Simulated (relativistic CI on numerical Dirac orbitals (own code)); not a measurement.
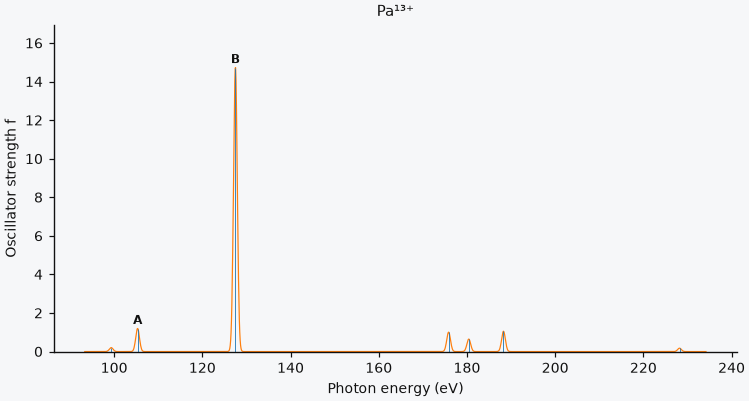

**Figure 1.** Absorption lines from the lowest level (oscillator strengths f) for Pa XIV (Pa¹³⁺). The envelope is a Gaussian of full width 1 eV, scaled to the tallest stick. A: 5p⁶ 5d⁹ 6p [(5d₅/₂)⁵ 6p₃/₂] J = 1 ← 5p⁶ 5d¹⁰ ¹S₀, 105.3 eV, f = 1.2; B: 5p⁶ 5d⁹ 5f ¹P°₁ ← 5p⁶ 5d¹⁰ ¹S₀, 127.5 eV, f = 15. The strongest, B, lies in the soft X-ray region.

## Run report: Pa¹³⁺, relativistic CI calculation

System: Pa¹³⁺.
Method: Dirac-Coulomb-Breit CI, KLI orbitals optimised for each configuration, model QED (radiative potential, 1s self-energy scaled to tabulated hydrogen-like ionisation energies), valence Slater integrals scaled by 0.9 (relativistic CI on numerical Dirac orbitals, in-house).

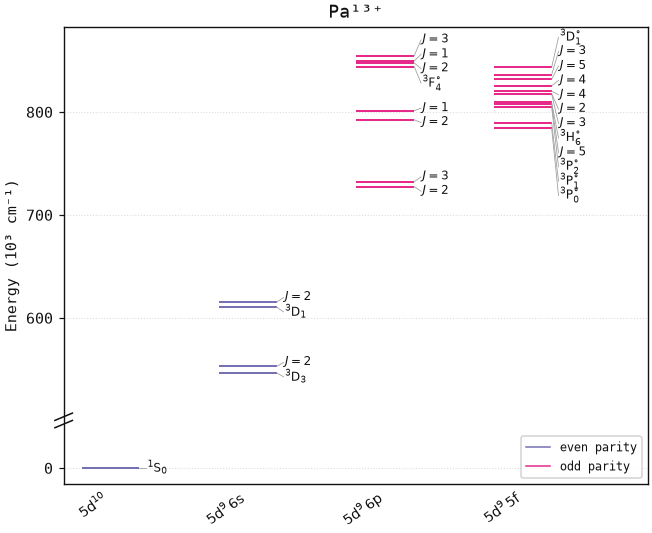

**Figure 2.** Level diagram of Pa¹³⁺ (protactinium, Z = 91). The lowest level is 5d¹⁰ ¹S₀. The first excited level, 5d⁹ 6s ³D₃, lies at 547,000 cm⁻¹. The lowest level of opposite parity, 5d⁹ 6p [(5d₅/₂)⁵ 6p₁/₂] J = 2, is at 728,000 cm⁻¹. The levels are close to jj coupling (mean leading weight 66 % in LS and 86 % in jj).

| Configuration | Level | E (cm⁻¹) |
| --- | --- | --- |
| 5d¹⁰ | ¹S₀ | 0 |
| 5d⁹ 6s | ³D₃ | 546,600 |
| 5d⁹ 6s | [(5d₅/₂)⁵ 6s] J = 2 | 552,900 |
| 5d⁹ 6s | ³D₁ | 610,400 |
| 5d⁹ 6s | [(5d₃/₂)³ 6s] J = 2 | 615,200 |
| 5d⁹ 6p | [(5d₅/₂)⁵ 6p₁/₂] J = 2 | 727,600 |
| 5d⁹ 6p | [(5d₅/₂)⁵ 6p₁/₂] J = 3 | 732,300 |
| 5d⁹ 5f | ³P°₀ | 784,000 |
| 5d⁹ 5f | ³P°₁ | 789,700 |
| 5d⁹ 6p | [(5d₃/₂)³ 6p₁/₂] J = 2 | 792,300 |
| 5d⁹ 6p | [(5d₃/₂)³ 6p₁/₂] J = 1 | 801,200 |
| 5d⁹ 5f | ³P°₂ | 804,800 |
| 5d⁹ 5f | [(5d₅/₂)⁵ 5f₅/₂] J = 5 | 807,800 |
| 5d⁹ 5f | ³H°₆ | 809,500 |
| 5d⁹ 5f | [(5d₅/₂)⁵ 5f₅/₂] J = 3 | 817,600 |
| 5d⁹ 5f | J = 2 (odd, mixed) | 817,800 |
| 5d⁹ 5f | [(5d₅/₂)⁵ 5f₅/₂] J = 4 | 820,200 |
| 5d⁹ 5f | [(5d₅/₂)⁵ 5f₇/₂] J = 4 | 825,400 |

These pictures come from the run below.

The input:
```
atom Pa  Z=91  charge=13  electrons=78
nucleus A=231  rms_radius_fm=5.6995
hamiltonian dirac-coulomb  breit=on  qed=on  c_scale=1
orbitals kli  potential=per-configuration
slater_scale 0.9
correlation none
mixing on
configurations
  [Xe] 4f14 5d10
  [Xe] 4f14 5d9 5f
  [Xe] 4f14 5d9 6s
  [Xe] 4f14 5d9 6p
  [Xe] 4f14 5d9 5g
  [Kr] 4d10 4f14 5s2 5p5 5d10 5f
  [Xe] 4f14 5d9 6d
  [Xe] 4f14 5d9 7s
  [Kr] 4d10 4f14 5s2 5p5 5d10 5g
  [Xe] 4f14 5d9 7p
  [Kr] 4d10 4f14 5s2 5p5 5d10 6s
  [Xe] 4f14 5d9 6f
  [Kr] 4d10 4f14 5s 5p6 5d10 5f
  [Xe] 4f14 5d9 7d
  [Xe] 4f14 5d9 8s
  [Kr] 4d10 4f14 5s2 5p5 5d10 6p
  [Xe] 4f14 5d9 6g
  [Xe] 4f14 5d9 8p
  [Kr] 4d10 4f14 5s 5p6 5d10 5g
end
```

Launched within a batch (the task file carries these settings):
```bash
python <driver script> task.json out
```

The program writes its results to a structured record and prints no log; tables and figures of this report are taken from that record.

Results in brief:

- outcome: converged
- lowest level: 5p⁶ 5d¹⁰ ¹S₀
- first excited level: 5p⁶ 5d⁹ 6s ³D₃, 546,583 cm⁻¹
- ionisation energy: 291.861 eV
- levels computed: 211
- SCF iterations: 174
- hardware: 1 thread of Intel Xeon (Granite Rapids), 64 GiB of memory available, shared host
- wall time: 2.1 s

Notes:

Caveats: only a limited list of configurations is included, so lower levels can be missing; only lines among the lowest 199 of 211 levels are drawn, so those from 5p⁵ 5d¹⁰ 5g are incomplete.
